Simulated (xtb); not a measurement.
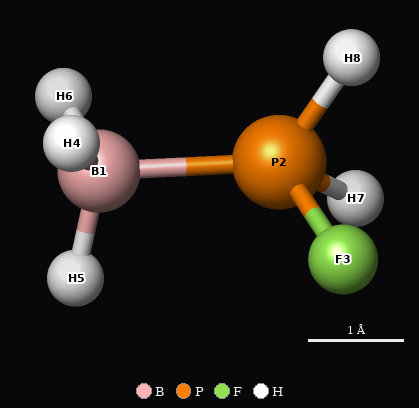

Fig. 1: The structure as given in the input (ball-and-stick view, seen at a tilt; atoms are numbered from 1 in the order of the input).

## BPH5F: geometry relaxation (part 1 of 3)

System: BPH5F.
Method: GFN1-xTB (xtb 6.7.1 later snapshot).

The geometry comes from this level: GFN2-xTB.

Input (input.xyz):
```
8
BFH5P
B     -0.525110     0.874630    -0.448000
P      0.288000    -0.609520     0.411990
F      1.529250    -1.194390    -0.442790
H     -0.897030     0.447050    -1.494090
H      0.345720     1.680310    -0.536530
H     -1.410660     1.211300     0.267460
H      0.983450    -0.558610     1.620810
H     -0.313620    -1.850770     0.621140
```

Launch command:
```bash
xtb --ohess tight --gfn 1 -- input.xyz > input.out 2> xtb.err
```

Log:
```
* xtb version 6.7.1
   ID    Z sym.   atoms
    1    5 B      1
    2   15 P      2
    3    9 F      3
    4    1 H      4-8

           -------------------------------------------------
          |                Calculation Setup                |
           -------------------------------------------------

          program call               : xtb --ohess tight --gfn 1 -- input.xyz
          coordinate file            : input.xyz
          omp threads                :                     1

           -------------------------------------------------
          |                 G F N 1 - x T B                 |
           -------------------------------------------------

      * Hamiltonian:
        H0-scaling (s, p, d)           1.850000    2.250000    2.000000
        zeta-weighting                 0.000000
      * Dispersion:
        s8                             2.400000
        a1                             0.630000
        a2                             5.000000
        s9                             0.000000
      * Repulsion:
        kExp                           1.500000
        rExp                           1.000000
      * Coulomb:
        alpha                          2.000000
        third order                    atomic
        anisotropic                    false
      * Halogen bond correction:
        rad-scale                      1.300000
        damping                        0.440000

          ...................................................
          :                      SETUP                      :
          :.................................................:
          :  # basis functions                  28          :
          :  # atomic orbitals                  27          :
          :  # shells                           17          :
          :  # electrons                        20          :
          :  # halogen bonds                     0          :
          :  max. iterations                   250          :
          :  Hamiltonian                  GFN1-xTB          :
          :  restarted?                      false          :
          :  GBSA solvation                  false          :
          :  PC potential                    false          :
          :  electronic temp.          300.0000000     K    :
          :  accuracy                    1.0000000          :
          :  -> integral cutoff          0.2500000E+02      :
          :  -> integral neglect         0.1000000E-07      :
          :  -> SCF convergence          0.1000000E-05 Eh   :
          :  -> wf. convergence          0.2000000E-04 e    :
          :  Broyden damping             0.4000000          :
          :  net charge                          0          :
          :  unpaired electrons                  0          :
          ...................................................

 iter      E             dE          RMSdq      gap      omega  full diag
   1    -11.8808233 -0.118808E+02  0.707E+00    6.76       0.0  T
   2    -11.8808598 -0.365170E-04  0.394E+00    4.58       1.0  T
   3    -11.6210741  0.259786E+00  0.389E+00    7.16       1.0  T
   4    -11.9336247 -0.312551E+00  0.632E-01    5.44       1.0  T
   5    -11.9408974 -0.727269E-02  0.899E-02    5.17       1.0  T
   6    -11.9408462  0.511047E-04  0.851E-02    5.25       1.0  T
   7    -11.9410013 -0.155078E-03  0.145E-02    5.22       2.4  T
   8    -11.9410040 -0.265446E-05  0.402E-03    5.22       8.8  T
   9    -11.9410044 -0.387985E-06  0.135E-03    5.21      26.3  T
  10    -11.9410044 -0.397793E-07  0.803E-05    5.21     440.3  T
  11    -11.9410044 -0.740705E-10  0.590E-06    5.21    5997.1  T

   *** convergence criteria satisfied after 11 iterations ***

         #    Occupation            Energy/Eh            Energy/eV
      -------------------------------------------------------------
         1        2.0000           -0.9000190             -24.4908
       ...           ...                  ...                  ...
         4        2.0000           -0.6022198             -16.3872
         5        2.0000           -0.5963354             -16.2271
         6        2.0000           -0.5608308             -15.2610
         7        2.0000           -0.5312459             -14.4559
         8        2.0000           -0.4711482             -12.8206
         9        2.0000           -0.4497388             -12.2380
        10        2.0000           -0.4447423             -12.1021 (HOMO)
        11                         -0.2532096              -6.8902 (LUMO)
        12                         -0.1948840              -5.3031
        13                         -0.1587885              -4.3209
        14                         -0.1182982              -3.2191
        15                         -0.1058069              -2.8792
       ...                                ...                  ...
        27                          1.2854207              34.9781
      -------------------------------------------------------------
                  HL-Gap            0.1915327 Eh            5.2119 eV
             Fermi-level           -0.3489759 Eh           -9.4961 eV

 SCC (total)                   0 d,  0 h,  0 min,  0.005 sec
 SCC setup                      ...        0 min,  0.000 sec (  1.346%)
 Dispersion                     ...        0 min,  0.000 sec (  0.529%)
 classical contributions        ...        0 min,  0.000 sec (  0.139%)
 integral evaluation            ...        0 min,  0.001 sec ( 22.179%)
 iterations                     ...        0 min,  0.002 sec ( 35.513%)
 molecular gradient             ...        0 min,  0.002 sec ( 37.579%)
 printout                       ...        0 min,  0.000 sec (  2.428%)

         :::::::::::::::::::::::::::::::::::::::::::::::::::::
         ::                     SUMMARY                     ::
         :::::::::::::::::::::::::::::::::::::::::::::::::::::
         :: total energy             -11.871614449360 Eh    ::
         :: gradient norm              0.019986073187 Eh/a0 ::
         :: HOMO-LUMO gap              5.211870497197 eV    ::
         ::.................................................::
         :: SCC energy               -11.941004405596 Eh    ::
         :: -> electrostatic           0.014882619946 Eh    ::
         :: repulsion energy           0.071302452354 Eh    ::
         :: dispersion energy         -0.001912496118 Eh    ::
         :: halogen bond corr.         0.000000000000 Eh    ::
         :: add. restraining           0.000000000000 Eh    ::
         :: total charge               0.000000000000 e     ::
         :::::::::::::::::::::::::::::::::::::::::::::::::::::

      -----------------------------------------------------------
     |                   =====================                   |
     |                        A N C O P T                        |
     |                   =====================                   |
     |               Approximate Normal Coordinate               |
     |                Rational Function Optimizer                |
      -----------------------------------------------------------

          ...................................................
          :                      SETUP                      :
          :.................................................:
          :   optimization level             tight          :
          :   max. optcycles                   200          :
          :   ANC micro-cycles                  20          :
          :   degrees of freedom                18          :
          :.................................................:
          :   RF solver                   davidson          :
          :   write xtbopt.log                true          :
          :   linear?                        false          :
          :   energy convergence         0.1000000E-05 Eh   :
          :   grad. convergence          0.8000000E-03 Eh/α :
          :   maximum RF displ.          1.0000000          :
          :   Hlow (freq-cutoff)         0.1000000E-01      :
          :   Hmax (freq-cutoff)         5.0000000          :
          :   S6 in model hess.         20.0000000          :
          ...................................................

generating ANC from exact Hessian ...
Using Lindh-Hessian (1995)
 Shifting diagonal of input Hessian by    4.9774651965868374E-003
 Lowest  eigenvalues of input Hessian
    0.000000    0.000000    0.000000    0.000000    0.000000    0.000000
    0.010000    0.017706    0.018710    0.029026    0.036484    0.040546
    0.056085    0.067892    0.073452    0.073921    0.100265    0.249639
 Highest eigenvalues
    0.463676    0.723859    0.807152    0.808306    0.908108    1.580843

........................................................................
.............................. CYCLE    1 ..............................
........................................................................

 iter      E             dE          RMSdq      gap      omega  full diag
   1    -11.9410044 -0.119410E+02  0.208E-06    5.21       0.0  T
   2    -11.9410044  0.870415E-13  0.251E-06    5.21   14072.0  T
   3    -11.9410044 -0.177636E-12  0.378E-07    5.21   93481.3  T
     SCC iter.                  ...        0 min,  0.001 sec
     gradient                   ...        0 min,  0.002 sec
 * total energy  :   -11.8716144 Eh     change       -0.4547474E-12 Eh
   gradient norm :     0.0199860 Eh/α   predicted     0.0000000E+00 (-100.00%)
   displ. norm   :     0.1096357 α      lambda       -0.9633142E-03
   maximum displ.:     0.0881511 α      in ANC's #3, #12, #4, ...

........................................................................
.............................. CYCLE    2 ..............................
........................................................................

 iter      E             dE          RMSdq      gap      omega  full diag
   1    -11.9385990 -0.119386E+02  0.714E-02    5.22       0.0  T
   2    -11.9386055 -0.644608E-05  0.433E-02    5.20       1.0  T
   3    -11.9385854  0.200337E-04  0.282E-02    5.22       1.3  T
   4    -11.9386066 -0.211858E-04  0.888E-03    5.20       4.0  T
   5    -11.9386076 -0.101334E-05  0.147E-03    5.20      24.1  T
   6    -11.9386076 -0.173876E-08  0.192E-04    5.20     184.0  T
   7    -11.9386076 -0.173687E-09  0.323E-05    5.20    1095.9  T
     SCC iter.                  ...        0 min,  0.001 sec
     gradient                   ...        0 min,  0.002 sec
 * total energy  :   -11.8721956 Eh     change       -0.5811365E-03 Eh
   gradient norm :     0.0078189 Eh/α   predicted    -0.4874459E-03 ( -16.12%)
   displ. norm   :     0.0753932 α      lambda       -0.2613198E-03
   maximum displ.:     0.0525158 α      in ANC's #3, #7, #6, ...

........................................................................
.............................. CYCLE    3 ..............................
........................................................................

 iter      E             dE          RMSdq      gap      omega  full diag
   1    -11.9373997 -0.119374E+02  0.447E-02    5.23       0.0  T
   2    -11.9374006 -0.850042E-06  0.225E-02    5.23       1.6  T
   3    -11.9373915  0.910464E-05  0.248E-02    5.21       1.4  T
   4    -11.9374025 -0.109993E-04  0.314E-03    5.22      11.2  T
   5    -11.9374026 -0.145040E-06  0.924E-04    5.22      38.3  T
   6    -11.9374026 -0.149423E-08  0.611E-05    5.22     578.7  T
   7    -11.9374026 -0.239790E-10  0.111E-05    5.22    3190.2  T
     SCC iter.                  ...        0 min,  0.001 sec
     gradient                   ...        0 min,  0.002 sec
 * total energy  :   -11.8723467 Eh     change       -0.1510750E-03 Eh
   gradient norm :     0.0029436 Eh/α   predicted    -0.1314008E-03 ( -13.02%)
   displ. norm   :     0.0535900 α      lambda       -0.5618461E-04
   maximum displ.:     0.0487695 α      in ANC's #3, #6, #9, ...

........................................................................
.............................. CYCLE    4 ..............................
........................................................................

 iter      E             dE          RMSdq      gap      omega  full diag
   1    -11.9374259 -0.119374E+02  0.142E-02    5.24       0.0  T
   2    -11.9374258  0.822224E-07  0.707E-03    5.24       5.0  T
   3    -11.9374247  0.114881E-05  0.866E-03    5.23       4.1  T
   4    -11.9374261 -0.143288E-05  0.783E-04    5.24      45.1  T
   5    -11.9374261 -0.812101E-09  0.147E-04    5.24     240.7  T
   6    -11.9374261 -0.243542E-09  0.255E-05    5.24    1388.7  T
     SCC iter.                  ...        0 min,  0.001 sec
     gradient                   ...        0 min,  0.002 sec
 * total energy  :   -11.8723891 Eh     change       -0.4240743E-04 Eh
   gradient norm :     0.0020989 Eh/α   predicted    -0.2817422E-04 ( -33.56%)
   displ. norm   :     0.0827870 α      lambda       -0.5854607E-04
   maximum displ.:     0.0723201 α      in ANC's #3, #6, #9, ...

........................................................................
.............................. CYCLE    5 ..............................
........................................................................

 iter      E             dE          RMSdq      gap      omega  full diag
   1    -11.9376752 -0.119377E+02  0.122E-02    5.26       0.0  T
   2    -11.9376756 -0.375074E-06  0.547E-03    5.26       6.5  T
   3    -11.9376751  0.478847E-06  0.581E-03    5.26       6.1  T
   4    -11.9376757 -0.628813E-06  0.140E-03    5.26      25.3  T
   5    -11.9376757  0.145469E-09  0.280E-04    5.26     126.2  T
   6    -11.9376757 -0.406901E-09  0.165E-05    5.26    2148.5  T
   7    -11.9376757 -0.102673E-11  0.469E-06    5.26    7544.6  T
     SCC iter.                  ...        0 min,  0.001 sec
     gradient                   ...        0 min,  0.002 sec
 * total energy  :   -11.8724271 Eh     change       -0.3799485E-04 Eh
   gradient norm :     0.0020290 Eh/α   predicted    -0.2947442E-04 ( -22.43%)
   displ. norm   :     0.0587166 α      lambda       -0.2144272E-04
   maximum displ.:     0.0537510 α      in ANC's #3, #6, #7, ...
```

The xtb run behind this (8 atoms in its input) needed 0.23 s of wall time on one thread of Arm Neoverse V1. The host was shared with other jobs, which can slow a run.
